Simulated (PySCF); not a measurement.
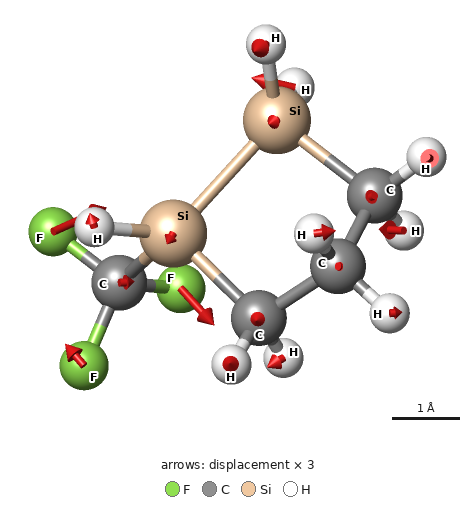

A relaxation of C4H9F3Si2. The starting structure is drawn; red arrows show the displacements, magnified 3 times. The two geometries are superimposed by the best rigid fit.

The picture is a ball-and-stick view, seen at a tilt.

The start comes from GFN2-xTB. Its atoms were then displaced at random by about 0.01 Å.

Theory: PBE0-D3(BJ)/def2-SVP geometry optimisation, gas phase (PySCF). 

Describe the change and its energy.

Answer. The largest move after the best rigid fit is that of an F atom, 0.36 Å. Largest moves by element: F 0.36 Å, H 0.23 Å, C 0.09 Å, Si 0.08 Å. Some distances before and after: H–Si 1.452 → 1.496 Å, C–Si 1.942 → 1.906 Å, C–H 1.073 → 1.103 Å, C–F 1.365 → 1.348 Å. Among the angles between lasting bonds that change: Si–Si–H 125.2° → 119.4°, C–Si–H 101.2° → 106.7°, H–C–H 110.0° → 105.6°. After 13 geometry steps the energy has fallen by 0.185 eV.

Run time: the PBE0-D3(BJ)/def2-SVP geometry optimisation behind this (18 atoms in its input) took 8 min on one thread of Intel Xeon at 2.5 GHz, with a peak memory of 0.8 GiB. The host was shared with other jobs.
